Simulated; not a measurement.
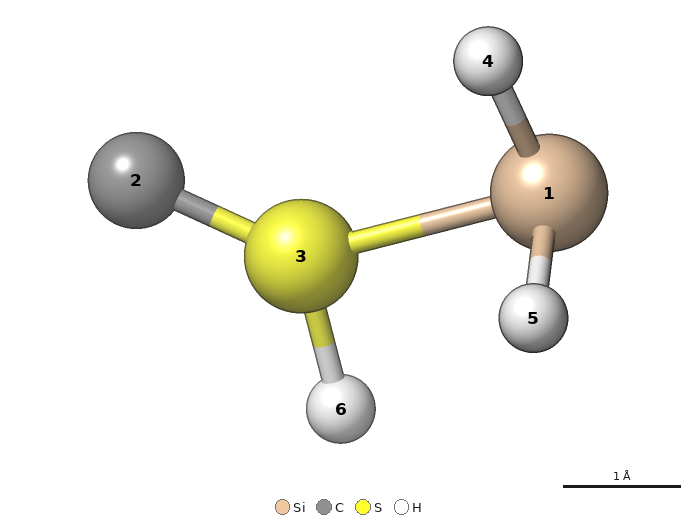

Atoms carry their numbers in the input. The species has charge −1 and is a spin singlet. Computed geometry: PBE0-D4/def2-TZVPD optimisation. No frequency run is at hand to confirm it as a minimum.

Give the bond lengths.

```csv
bond,length (Å)
Si1–S3,2.319
Si1–H4,1.527
Si1–H5,1.534
C2–S3,1.576
S3–H6,1.446
```

Cost: the PBE0-D4/def2-TZVPD run behind this (6 atoms in its input) needed 29 s of wall time on 2 threads of Arm Neoverse V2. The host was shared, so the time is rough. The program was a development build.
